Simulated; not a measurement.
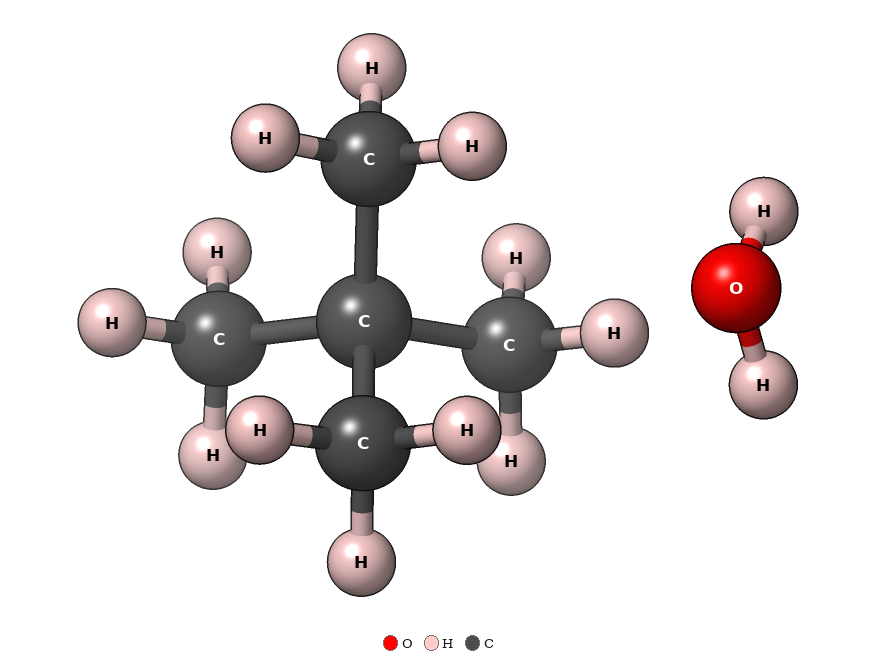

Computed geometry: PBE-D4/def2-SVP optimisation. No frequency run is at hand to confirm it as a minimum. Level of theory: RKS PBE-D4/def2-SVP.

Computed properties:

The species is C5H14O (`CC(C)(C)C.O`).
- dipole moment: 1.70 D
- dispersion correction: −36.9 kJ/mol

The run behind this (20 atoms in its input) took 86 s on one NVIDIA H100 GPU, with 2 threads (processor not recorded). The GPU was shared, so the time is rough. The program was a development build.
